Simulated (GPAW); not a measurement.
# Eigenchannels: Si chain with one C atom in line

The transmission of a Si chain with one C atom in line is taken apart here into eigenchannels, independent ways through the junction (PBE in GPAW, DZP basis). They are numbered by size at each energy, so that one number can stand for different waves at different energies. The atoms stand where they were built, without relaxation. Both spins are treated alike.

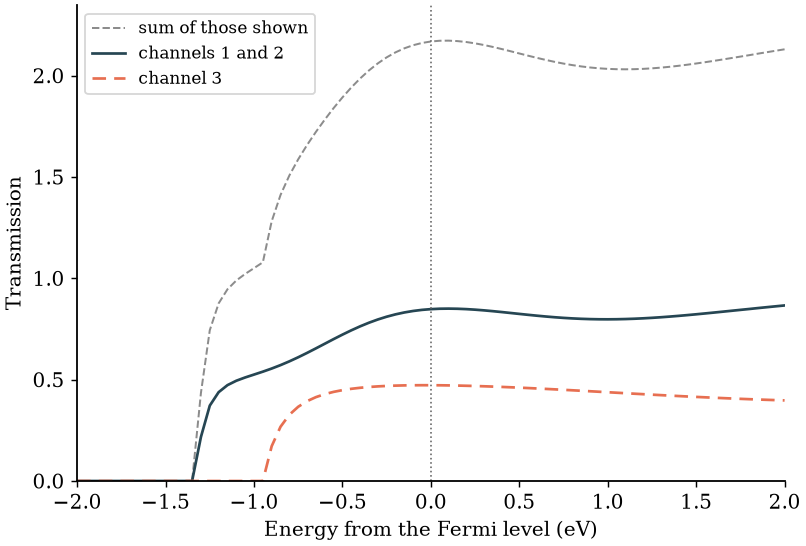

At the Fermi level channel 1, channel 2 and channel 3 pass 0.85, 0.85 and 0.47 of an electron wave for each spin. In this window channel 2 passes more than a tenth only from −1.30 eV on. The leads are straight, evenly spaced chains, which a free chain of such atoms needn't be.

Unless a measurement is named, the values are calculated.

Run time: 33 s on 1 thread of Arm Neoverse V1, shared host (GPAW, transmission, PBE, LCAO, Si10C, 11 atoms, k-mesh 1×1×4, basis dzp, transverse mesh 1×1).
